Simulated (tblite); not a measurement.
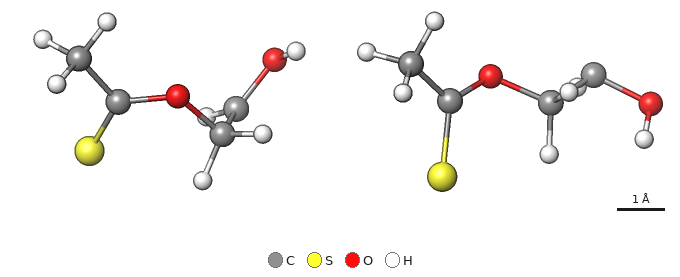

Two geometries of C$_{4}$H$_{7}$O$_{2}$S (multiplicity 2), drawn at one scale. One is the start of a relaxation, the other its converged end. Style: ball-and-stick. Shown at a tilt.

All numbers below come from tblite, GFN2-xTB geometry optimisation, gas phase. 

Which of the two is the end point?

The left one is the relaxed one. After 159 geometry steps the energy has fallen by 126.2 kJ/mol. The atom that moves furthest after the best rigid fit is an H atom (1.91 Å). Largest moves by element: H 1.91 Å, S 1.38 Å, O 1.36 Å, C 0.83 Å. Some distances before and after: C–O 1.389 → 1.320 Å, C–H 1.135 → 1.074 Å, C–O 1.424 → 1.468 Å, C–C 1.509 → 1.466 Å. Among the angles between lasting bonds that change: C–C–O 107.5° → 121.6°, C–C–H 110.0° → 122.0°, C–C–O 124.5° → 113.0°. Groups turn about C–O by about 100°, C–O by about 50°, C–C by about 50°. Cost: 0.98 s on 1 thread of Arm Neoverse V1, with other jobs on the host.
